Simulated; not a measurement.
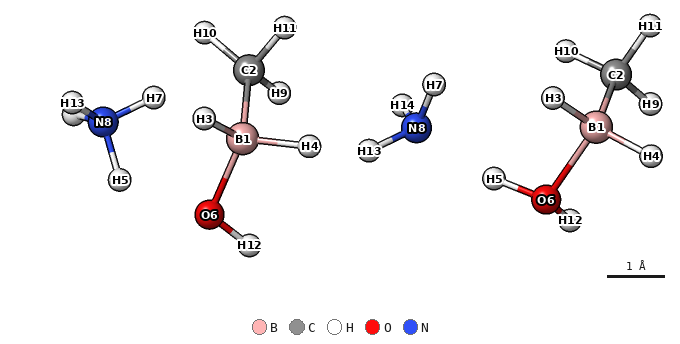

Two geometries of CH10BNO (started from a transition state, displaced along its imaginary mode), drawn at one scale. One is the start of a relaxation, the other its converged end. The picture is a ball-and-stick view, seen from a free direction.

These are results of RKS PBE0-D4/def2-TZVP, not measurements. Set-up: force threshold 0.005 eV/Å; at most 200 steps.

> Which geometry has the lower energy?

The right one is the relaxed one. Over 26 accepted moves (35 points after the start) the energy falls by 103.1 kJ/mol. Largest force component: 4.1 eV/Å at the start, 0.0014 eV/Å at the end. The line search rejected the trial steps at points 7, 11, 14, 15, 18, 19, 22, 29 and more of the run, counted from 0. The forces were under the threshold at step 31 (counted from 0), but the run went on from there. The largest move after the best rigid fit is that of H7, 1.30 Å. Largest moves by element: H 1.30 Å, N 0.49 Å, C 0.49 Å, B 0.32 Å, O 0.27 Å. Among the contacts that change: H5–O6 1.724 → 1.020 Å, H5–N8 1.066 → 1.629 Å, B1–O6 1.525 → 1.636 Å, B1–C2 1.668 → 1.606 Å. New bonds form: H5–O6 (1.72 → 1.02 Å). Bonds break: H5–N8 (1.07 → 1.63 Å). Among the angles between lasting bonds that change: B1–C2–H10 132.5° → 114.3°, C2–B1–H4 101.4° → 114.7°, C2–B1–O6 116.8° → 107.7°. Among other motions, groups turn about B1–O6 by about 45°.

Time and hardware: the PBE0-D4/def2-TZVP run behind this (14 atoms in its input) took 2 min (wall time) on 3 threads of Intel Xeon at 2.3 GHz. Launch command: `dft run in.yaml --threads 3 --pin off --events-out ev --progress --plain --max-ram 6092MiB`. The host was shared, and the program was a development build.
